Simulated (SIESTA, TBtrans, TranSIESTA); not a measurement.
# Green-function transport: 2 layers of MgO(001) between V(100) leads, part 4 of 5

How does 2 layers of MgO(001) between V(100) leads carry current as the voltage rises? The current runs along the third cell vector; the first and last atoms are layers of the leads.

SIESTA 5.4.2, TranSIESTA 5.4.2 and TBtrans 5.4.2; PBEsol, numerical atomic orbitals (SZP), PseudoDojo norm-conserving files converted to PSML; Green functions with half-infinite leads (the session's first sound run).

So far, transmission at the Fermi level: step 4 (transmission at zero bias, case first run) 0.0563; step 6 (bias -0.3 V) 0.0475. Also open channels of the lead: step 4 2.56.

**8. Transmission and current under bias, bias -0.6 V**

This step: PBEsol, numerical atomic orbitals (SZP), PseudoDojo norm-conserving files converted to PSML; open system by non-equilibrium Green functions (TBtrans 5.4.2).

File TBT.fdf:

```
TS.Voltage -0.6 eV
%block TBT.k
  18 0 0 0.0
  0 18 0 0.0
  0 0 1 0.0
%endblock TBT.k
%block TBT.Contour.line
  from -1.02 eV to 1.02 eV
  delta 0.04 eV
  method mid-rule
%endblock TBT.Contour.line
TBT.T.Bulk true
TBT.DOS.Gf true
TBT.T.Eig 0
TBT.Elecs.Eta 0.0001 eV
%include DEV.fdf
```

Started as:

```bash
$ OMP_NUM_THREADS=1 mpirun -n 4 tbtrans TBT.fdf > main.tbt-0.6.out
```

What it wrote:

```text
[set-up: chosen lines alone; mixer, timer, moment and ruler lines and repeats of a warning are left out throughout]
                           *  WELCOME TO TBtrans  *
reinit: Reading from file TBT.fdf
reinit: System Label: DEV
tbt: Number of transport k-points = 164
tbt: Electronic temperature (reference)             =  300.0000 K
tbt: Voltage                                        =   -0.6000 Volts
tbt:           >> Electrodes <<
tbt: >> Left
tbt:   Chemical shift                               =   -0.300000 eV
[...]
tbt:   Chemical shift                               =    0.300000 eV
tbt:   Electronic temperature                       =  300.000000 K
tbt:   Electrode self-energy imaginary Eta          =  0.1000E-03 eV
ts:              >> TBtrans contour <<
 Left principal cell is perfect!
 Right principal cell is perfect!
Region (8): [A]-device
  [ 7 -- 14 ]
  [ 1 -- 6 ]
  [ 15 -- 20 ]
  [ 10 -- 14 ]
Region (2): [TRI] device region
tbt: [memory] sum of electrode and sparse: 6.058 MB
tbt: Estimated file size of DEV.TBT.nc: 7.826 MB
[...]
Currents (ensure entire Fermi function window):
Left -> Right, V [V] / I [A]: -.600000     V / -.821808E-06 A
Left -> Right, V [V] / P [W]: -.600000     V / -.230023E-06 W
```

The job ended after 1.8 min (4 MPI ranks of Arm Neoverse V1, shared host; peak memory 0.18 GiB).

One spin; bias -0.6 V. Transmission against energy, zero at the mean Fermi level:

```tsv
energy (eV)	transmission
-1.000	0.00751
-0.800	0.0111
-0.600	0.0370
-0.560	0.0390
-0.400	0.0327
-0.200	0.0331
0.000	0.0700
0.200	0.0152
0.400	0.00639
0.600	0.0148
0.640	0.0152
0.800	0.0168
0.880	0.0283
1.000	0.0217
```

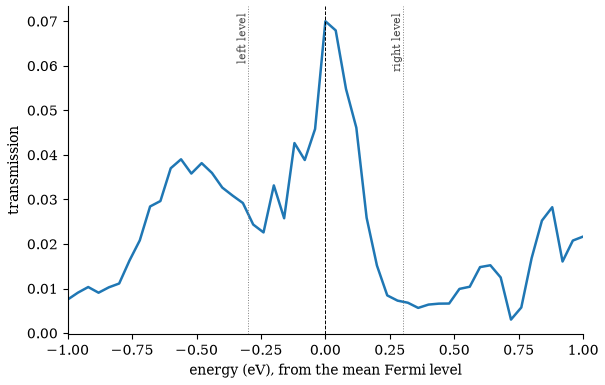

Transmission against energy.

The current is -1.64 μA for both spins, so I/V is 0.0354 G0. TBtrans prints one spin, half of that.

**9. The open system under bias, bias -0.9 V**

This step: PBEsol, numerical atomic orbitals (SZP), PseudoDojo norm-conserving files converted to PSML; open system by non-equilibrium Green functions (TranSIESTA 5.4.2).

The bias moves on to -0.9 V from the last converged density.

File DEV.fdf:

```
SystemLabel DEV
NumberOfAtoms 20
NumberOfSpecies 3
%block ChemicalSpeciesLabel
  1 23 V
  2 8 O
  3 12 Mg
%endblock ChemicalSpeciesLabel
LatticeConstant 1.0 Ang
%block LatticeVectors
  2.990000 0.000000 0.000000
  0.000000 2.990000 0.000000
  0.000000 0.000000 28.845000
%endblock LatticeVectors
AtomicCoordinatesFormat Ang
%block AtomicCoordinatesAndAtomicSpecies
  0.000000 0.000000 0.747500 1
  1.495000 1.495000 2.242500 1
  0.000000 0.000000 3.737500 1
  1.495000 1.495000 5.232500 1
  0.000000 0.000000 6.727500 1
  1.495000 1.495000 8.222500 1
  0.000000 0.000000 9.717500 1
  1.495000 1.495000 11.212500 1
  1.495000 1.495000 13.362500 2
  0.000000 0.000000 13.362500 3
  0.000000 0.000000 15.482500 2
  1.495000 1.495000 15.482500 3
  0.000000 0.000000 17.632500 1
  1.495000 1.495000 19.127500 1
  0.000000 0.000000 20.622500 1
  1.495000 1.495000 22.117500 1
  0.000000 0.000000 23.612500 1
  1.495000 1.495000 25.107500 1
  0.000000 0.000000 26.602500 1
  1.495000 1.495000 28.097500 1
%endblock AtomicCoordinatesAndAtomicSpecies
XC.Functional GGA
XC.Authors PBEsol
PAO.BasisSize SZP
PAO.EnergyShift 0.01 Ry
PAO.SplitNorm 0.15
Mesh.Cutoff 300 Ry
ElectronicTemperature 300 K
Spin non-polarized
MaxSCFIterations 120
SCF.MustConverge true
SCF.DM.Tolerance 0.002
SCF.H.Tolerance 0.03 eV
TS.SCF.DM.Tolerance 0.0001
TS.SCF.H.Tolerance 3.675e-04 Ry
SCF.Mixer.Method Pulay
SCF.Mixer.Weight 0.05
SCF.Mixer.History 4
WriteMullikenPop 1
%block kgrid.MonkhorstPack
  10 0 0 0.0
  0 10 0 0.0
  0 0 2 0.0
%endblock kgrid.MonkhorstPack
%block TS.Elecs
  Left
  Right
%endblock TS.Elecs
%block TS.Elec.Left
  HS ELEC.TSHS
  DM-init bulk
  chemical-potential Left
  semi-inf-direction -A3
  electrode-position 1
  bulk true
  Eta 0.0001 eV
  Out-of-core true
  tbt.Out-of-core false
%endblock TS.Elec.Left
%block TS.Elec.Right
  HS ELEC.TSHS
  DM-init bulk
  chemical-potential Right
  semi-inf-direction +A3
  electrode-position end -1
  bulk true
  Eta 0.0001 eV
  Out-of-core true
  tbt.Out-of-core false
%endblock TS.Elec.Right
%block TS.ChemPots
  Left
  Right
%endblock TS.ChemPots
%block TS.ChemPot.Left
  mu V/2
  contour.eq
    begin
      C-Left
      T-Left
    end
%endblock TS.ChemPot.Left
%block TS.Contour.C-Left
  part circle
  from -100.0 eV + V/2 to -10 kT + V/2
  points 40
  method g-legendre
%endblock TS.Contour.C-Left
%block TS.Contour.T-Left
  part tail
  from prev to inf
  points 10
  method g-fermi
%endblock TS.Contour.T-Left
%block TS.ChemPot.Right
  mu -V/2
  contour.eq
    begin
      C-Right
      T-Right
    end
%endblock TS.ChemPot.Right
%block TS.Contour.C-Right
  part circle
  from -100.0 eV - V/2 to -10 kT - V/2
  points 40
  method g-legendre
%endblock TS.Contour.C-Right
%block TS.Contour.T-Right
  part tail
  from prev to inf
  points 10
  method g-fermi
%endblock TS.Contour.T-Right
TS.Elecs.Neglect.Principal true
TS.Contours.Eq.Pole 2.5 eV
%block TS.Contours.nEq
  neq
%endblock TS.Contours.nEq
%block TS.Contour.nEq.neq
  part line
  from -|V|/2 - 5 kT to |V|/2 + 5 kT
  delta 0.02 eV
  method mid-rule
%endblock TS.Contour.nEq.neq
Diag.ParallelOverK true
SaveElectrostaticPotential true
DM.UseSaveDM true
SolutionMethod transiesta
TS.Voltage -0.9 eV
TS.SCF.dQ.Converge false
TS.Contours.nEq.Eta 0.005 eV
```

Started as:

```bash
$ OMP_NUM_THREADS=1 mpirun -n 4 siesta DEV.fdf > main.scf-0.9.out
```

What it wrote:

```text
[...]
initatomlists: Number of atoms, orbitals, and projectors:     20   242   330
siesta: k-grid: Number of k-points = 116
ts: Voltage                                         =   -0.9000 Volts
Attempting to read DM, EDM from TSDE file... Succeeded...
InitMesh: MESH = 32 x 32 x 320 = 327680
[...]
iscf     Eharris(eV)        E_KS(eV)     FreeEng(eV)     dDmax    Ef(eV) dHmax(eV)
[...]
ts-scf:   91   -46342.959181   -46342.957759   -46342.957759  0.000771 -6.646342  0.011994
ts-q:    83.297    77.341     0.678    77.341     0.682 -0.203E-02
[...]
ts-scf:   93   -46342.953013   -46342.954223   -46342.954223  0.000255 -6.646342  0.002316
ts-q:    83.297    77.341     0.678    77.341     0.682 -0.212E-02
ts-scf:   94   -46342.953770   -46342.953996   -46342.953996  0.000046 -6.646342  0.004767
[...]
SCF Convergence by DM+H criterion
max |DM_out - DM_in|         :     0.0000459754
max |H_out - H_in|      (eV) :     0.0047665603
     Q(TS) - Q(dev)          :    -0.0021204207
SCF cycle converged after 94 iterations
Total charge                  [Q]  :    239.99788
Excess charge                [dQ]  : -2.12042E-03
siesta:         Total =  -36205.364839
siesta:         Fermi =      -6.646342
Job completed
```

Run time: 23 min. Hardware: 4 MPI ranks; peak memory 0.86 GiB.

Electrostatic, planar mean. The potential energy less that at 0 V, bias -0.9 V by z:

```tsv
z (Å)	potential energy less that at 0 V, bias -0.9 V (eV)
0	-0.450
2	-0.449
4	-0.447
6	-0.445
8	-0.466
10	-0.487
12	-0.0194
14	0.0488
16	0.295
18	0.423
20	0.443
22	0.449
24	0.450
26	0.451
28	0.452
```

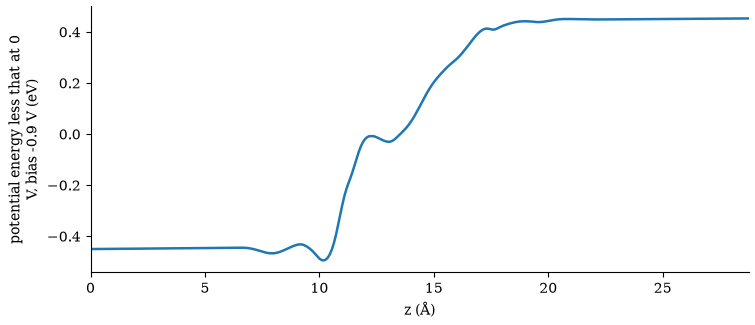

Potential energy less that at 0 V, bias -0.9 V, plotted against z.

The open region is not held to a fixed charge; it ends 0.0021 electron under neutrality, which is small. Between means over 1.5 Å inside either lead (below z = 11.2 and above 17.6 Å) the potential energy changes by 94.2 % of the bias.

**10. Comparing the runs**

The series side by side:

```tsv
bias (V)	excess charge of the open region (e)
-0.9	-0.00212
-0.6	-0.00187
-0.3	-0.00222
```

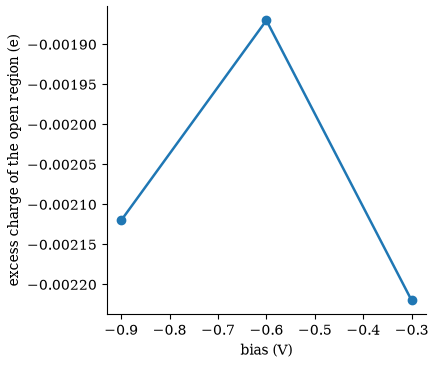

The series as plots.

The runs together. Table of potential energy less that at 0 V by z:

```tsv
z (Å)	-0.9 (eV)	-0.6 (eV)	-0.3 (eV)
0	-0.450	-0.300	-0.150
2	-0.449	-0.297	-0.150
4	-0.447	-0.294	-0.149
6	-0.445	-0.290	-0.149
8	-0.466	-0.308	-0.154
10	-0.487	-0.300	-0.155
12	-0.0194	-0.0617	-0.117
14	0.0488	0.0114	-0.0298
16	0.295	0.177	0.0831
18	0.423	0.273	0.141
20	0.443	0.294	0.147
22	0.449	0.299	0.148
24	0.450	0.299	0.149
26	0.451	0.299	0.150
28	0.452	0.301	0.151
```

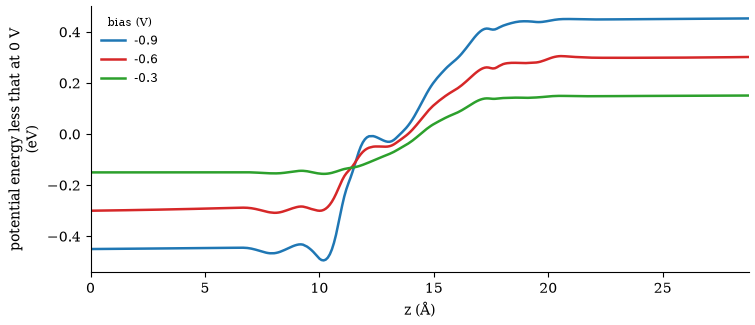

Potential energy less that at 0 V against z.

**11. Transmission and current under bias, bias -0.9 V**

This step: PBEsol, numerical atomic orbitals (SZP), PseudoDojo norm-conserving files converted to PSML; open system by non-equilibrium Green functions (TBtrans 5.4.2).

TBT.fdf, as its differences from that of step 8:

```diff
@@ -1,2 +1,2 @@
-TS.Voltage -0.6 eV
+TS.Voltage -0.9 eV
 %block TBT.k
```

Started as:

```bash
$ OMP_NUM_THREADS=1 mpirun -n 4 tbtrans TBT.fdf > main.tbt-0.9.out
```

What it wrote:

```text
[set-up: chosen lines alone; mixer, timer, moment and ruler lines and repeats of a warning are left out throughout]
                           *  WELCOME TO TBtrans  *
reinit: Reading from file TBT.fdf
reinit: System Label: DEV
tbt: Number of transport k-points = 164
tbt: Electronic temperature (reference)             =  300.0000 K
tbt: Voltage                                        =   -0.9000 Volts
tbt:           >> Electrodes <<
tbt: >> Left
tbt:   Chemical shift                               =   -0.450000 eV
[...]
tbt:   Chemical shift                               =    0.450000 eV
tbt:   Electronic temperature                       =  300.000000 K
tbt:   Electrode self-energy imaginary Eta          =  0.1000E-03 eV
ts:              >> TBtrans contour <<
 Left principal cell is perfect!
 Right principal cell is perfect!
Region (8): [A]-device
  [ 7 -- 14 ]
  [ 1 -- 6 ]
  [ 15 -- 20 ]
  [ 10 -- 14 ]
Region (2): [TRI] device region
tbt: [memory] sum of electrode and sparse: 6.058 MB
tbt: Estimated file size of DEV.TBT.nc: 7.826 MB
[...]
Currents (ensure entire Fermi function window):
Left -> Right, V [V] / I [A]: -.900000     V / -.712030E-06 A
Left -> Right, V [V] / P [W]: -.900000     V / -.232873E-06 W
```

Elapsed: 2 min, on 4 MPI ranks; peak memory 0.19 GiB.

One spin; bias -0.9 V. Transmission against energy, zero at the mean Fermi level:

```tsv
energy (eV)	transmission
-1.000	0.00342
-0.880	0.0241
-0.840	0.0119
-0.680	0.0253
-0.520	0.0358
-0.400	0.0262
-0.320	0.0279
-0.240	0.0242
-0.160	0.0422
-0.080	0.0375
-0.040	0.0420
0.000	0.0387
0.080	0.0102
0.240	0.00794
0.400	0.00412
0.520	0.00421
0.680	0.0191
0.840	0.0107
1.000	0.0316
```

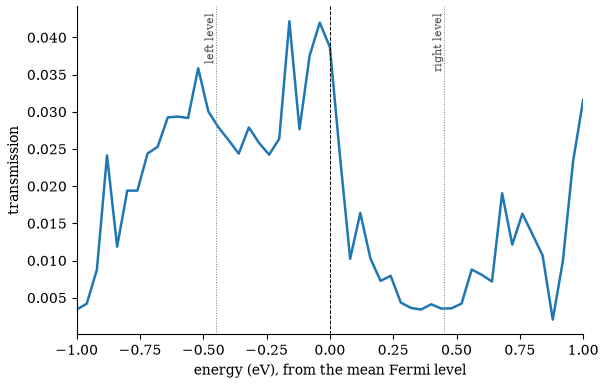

Transmission against energy.

The current is -1.42 μA for both spins, so I/V is 0.0204 G0. TBtrans prints one spin, half of that.

**12. Side by side**

The runs compared:

```tsv
bias (V)	current (A, both spins)
-0.9	-1.42e-6
-0.6	-1.64e-6
-0.3	-1.13e-6
```

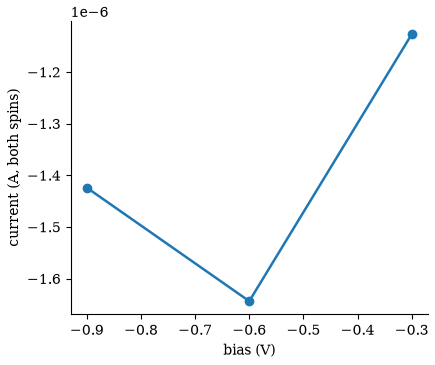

The series as plots.

The runs together. Table of transmission by energy, zero at the mean Fermi level:

```tsv
energy (eV)	-0.9	-0.6	-0.3
-1.000	0.00342	0.00751	0.0102
-0.880	0.0241	0.00906	0.0145
-0.760	0.0194	0.0163	0.0197
-0.640	0.0292	0.0296	0.0360
-0.520	0.0358	0.0358	0.0348
-0.400	0.0262	0.0327	0.0314
-0.320	0.0279	0.0292	0.0330
-0.280	0.0258	0.0244	0.0405
-0.160	0.0422	0.0258	0.0518
-0.040	0.0420	0.0458	0.0429
0.000	0.0387	0.0700	0.0475
0.040	0.0240	0.0679	0.0495
0.160	0.0103	0.0259	0.0452
0.280	0.00435	0.00728	0.0162
0.400	0.00412	0.00639	0.00980
0.520	0.00421	0.00991	0.0129
0.640	0.00717	0.0152	0.0102
0.760	0.0163	0.00574	0.0144
0.880	0.00206	0.0283	0.0263
1.000	0.0316	0.0217	0.0137
```

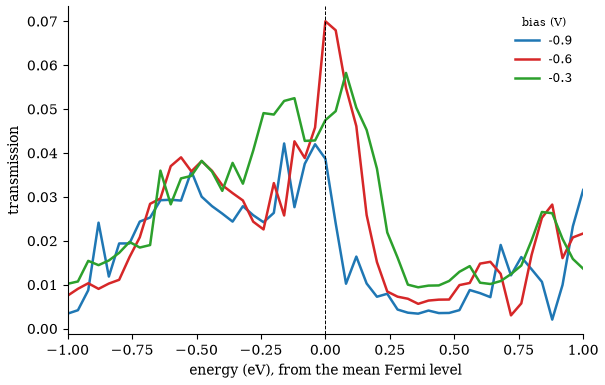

Transmission, plotted against energy.

**13. The I-V curve**

This step: PBEsol, numerical atomic orbitals (SZP), PseudoDojo norm-conserving files converted to PSML; open system by non-equilibrium Green functions (SIESTA post-processed).

The currents of all voltages are gathered, beside the estimate that a fixed zero-bias T(E) would give.

Current through one cell, both spins against bias:

```tsv
bias (V)	self-consistent (μA)	from the zero-bias transmission (μA)
0.000	0	0
-0.300	-1.13	-1.51
-0.600	-1.64	-3.19
-0.900	-1.42	-4.35
```

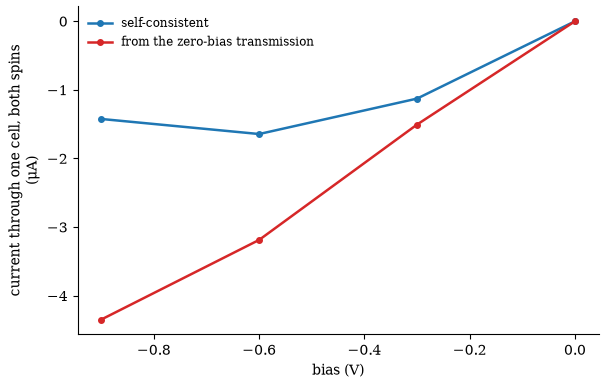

Current through one cell, both spins, plotted against bias.

**14. Self-consistent junction, 0 V: pole = 0.5**

This step: PBEsol, numerical atomic orbitals (SZP), PseudoDojo norm-conserving files converted to PSML; open system by non-equilibrium Green functions (TranSIESTA 5.4.2).

Changed here: pole 0.5 eV. The poles that the contour encloses set how far it stays from the real axis.

DEV.fdf, as its differences from that of step 9:

```diff
@@ -45,3 +45,3 @@
 Spin non-polarized
-MaxSCFIterations 120
+MaxSCFIterations 200
 SCF.MustConverge true
@@ -50,6 +50,6 @@
 TS.SCF.DM.Tolerance 0.0001
-TS.SCF.H.Tolerance 3.675e-04 Ry
+TS.SCF.H.Tolerance 2.205e-04 Ry
 SCF.Mixer.Method Pulay
 SCF.Mixer.Weight 0.05
-SCF.Mixer.History 4
+SCF.Mixer.History 10
 WriteMullikenPop 1
@@ -131,3 +131,3 @@
 TS.Elecs.Neglect.Principal true
-TS.Contours.Eq.Pole 2.5 eV
+TS.Contours.Eq.Pole 0.5 eV
 %block TS.Contours.nEq
@@ -145,3 +145,3 @@
 SolutionMethod transiesta
-TS.Voltage -0.9 eV
+TS.Voltage 0 eV
 TS.SCF.dQ.Converge false
```

Started as:

```bash
$ OMP_NUM_THREADS=1 mpirun -n 4 siesta DEV.fdf > main.v0.scf0.out
```

What it wrote:

```text
[...]
initatomlists: Number of atoms, orbitals, and projectors:     20   242   330
siesta: k-grid: Number of k-points = 116
ts: Voltage                                         =    0.0000 Volts
Attempting to read DM, EDM from TSDE file... Failed...
Attempting to read DM from file... Failed...
InitMesh: MESH = 32 x 32 x 320 = 327680
[...]
iscf     Eharris(eV)        E_KS(eV)     FreeEng(eV)     dDmax    Ef(eV) dHmax(eV)
[...]
ts-scf:   23   -46343.598588   -46343.610833   -46343.610833  0.000094 -6.646342  0.008523
[...]
ts-scf:   25   -46343.602409   -46343.607089   -46343.607089  0.000021 -6.646342  0.003842
ts-q:    83.293    77.341     0.682    77.341     0.682 -0.221E-02
ts-scf:   26   -46343.602126   -46343.604669   -46343.604669  0.000033 -6.646342  0.001070
[...]
SCF Convergence by DM+H criterion
max |DM_out - DM_in|         :     0.0000328417
max |H_out - H_in|      (eV) :     0.0010704384
     Q(TS) - Q(dev)          :    -0.0022149227
SCF cycle converged after 26 iterations
Total charge                  [Q]  :    239.99779
Excess charge                [dQ]  : -2.21492E-03
siesta:         Total =  -36206.015512
siesta:         Fermi =      -6.646342
Job completed
```

Run time: 3.9 min. Hardware: 4 MPI ranks; peak memory 0.92 GiB.

This step gave:

```yaml
excess_charge_of_the_open_region: -0.00221 e
```

(Part 4 of 5 ends here.)

[Logs are printed without paths, hosts, clocks, repeated set-up lines and the standing remarks that a program may print on its own settings, such as how far it seeks lower states.]

[Hosts, paths, dates, database ids (printed as entryN), source tags and the programs' standing remarks are cut or masked in the printed files.]

[The hand estimate by Mott's formula is printed only where it lies within 25 % of the full integral.]
